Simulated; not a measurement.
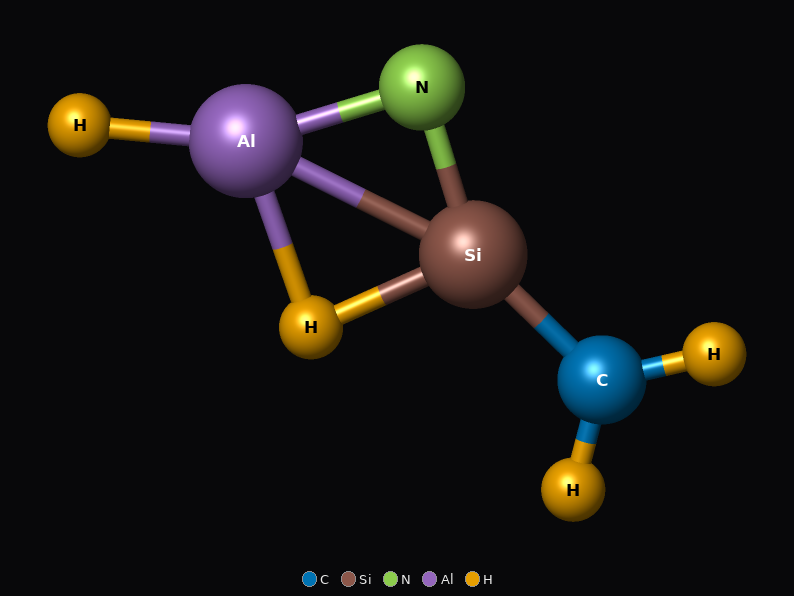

Rendered structure (ball-and-stick style).

The computed structure is the end point of a PBE0-D4/def2-TZVP optimisation. No frequency run is at hand to confirm it as a minimum.

**Which formula does it have?**

CH₄AlNSi, 8 atoms: 1 carbon, 4 hydrogen, 1 aluminium, 1 nitrogen and 1 silicon.

**How many bonds of each kind are drawn?**

2 C–H, 2 Al–H, 1 C–Si, 1 N–Si, 1 Si–H, 1 Al–N, 1 Al–Si. Sticks follow a distance rule.

**Give the symmetry (Schoenflies symbol).**

Cs.

More results for the same structure follow; atom numbers are the same in all pictures, views and colours differ.

Electronic properties

No frequency run is at hand to confirm it as a minimum. Level of theory: RKS PBE0-D4/def2-TZVPP.

**Give the HOMO energy (Kohn–Sham orbital) at this level.**

−5.83 eV.

**What is the dispersion correction?**

−14.3 kJ/mol.

**Give the HOMO–LUMO gap at this level.**

4.25 eV.

Dipole moment

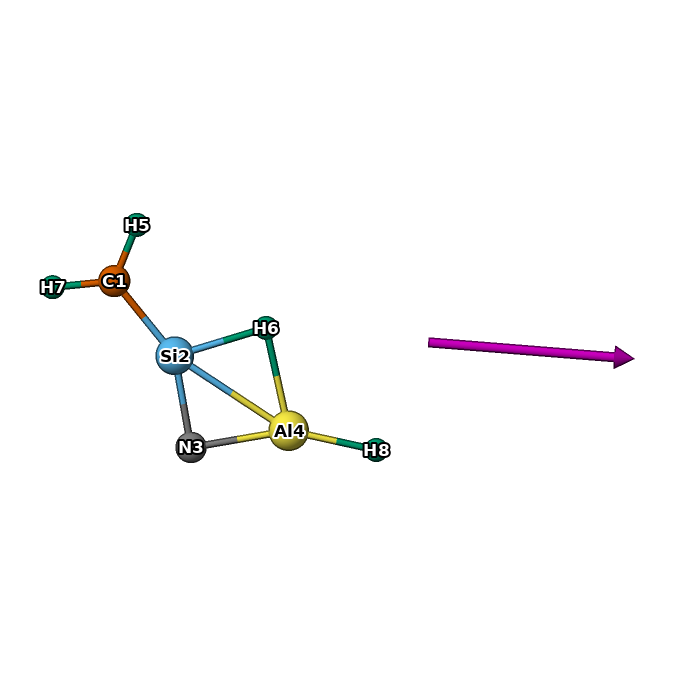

The arrow beside the molecule shows the direction of the dipole moment, from the negative to the positive end (its length means nothing). No frequency run is at hand to confirm it as a minimum. Properties computed with RKS PBE0-D4/def2-TZVP.

**How large is the dipole moment?**

3.95 D; it points from the side of H7 to the side of H8 (the outermost atoms at the two ends).

Charges

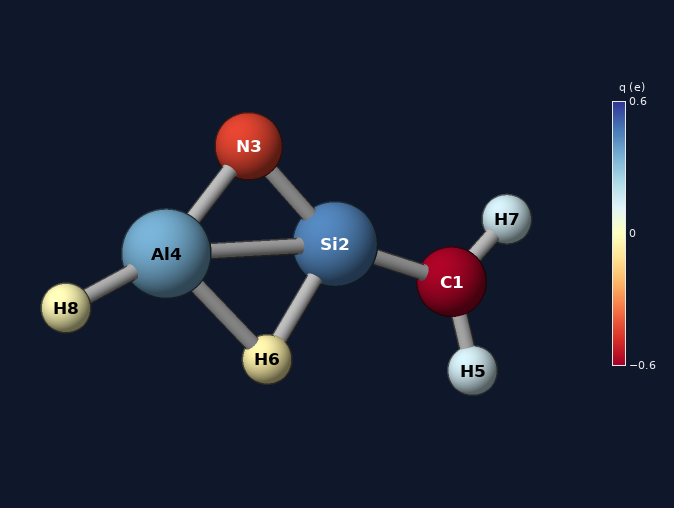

Atoms are coloured by their Mulliken charges. No frequency run is at hand to confirm it as a minimum. Method: RKS PBE0-D4/def2-TZVP.

**Which atom carries the highest charge (most positive or least negative)?**

Si2 (0.44 e).

**And the lowest?**

C1 (−0.59 e).

Give the Mulliken charges atom by atom.

```tsv
atom	value (e)
C1	−0.59
Si2	0.44
N3	−0.44
Al4	0.35
H5	0.15
H6	−0.05
H7	0.15
H8	−0.02
```

Mulliken values depend strongly on the basis set and can even reverse the polarity of a bond.

Wall-clock times with 8 atoms in the input: PBE0-D4/def2-TZVPP, 2.5 s; PBE0-D4/def2-TZVP, 27 s. They ran on 2 threads of Intel Xeon 6975P-C. Launch command: `dft run in.yaml --threads 2 --pin off --events-out ev --progress --plain --max-ram 4352MiB`. Each time covers all that its run computed. The hosts were shared with other jobs. The program was a development build.
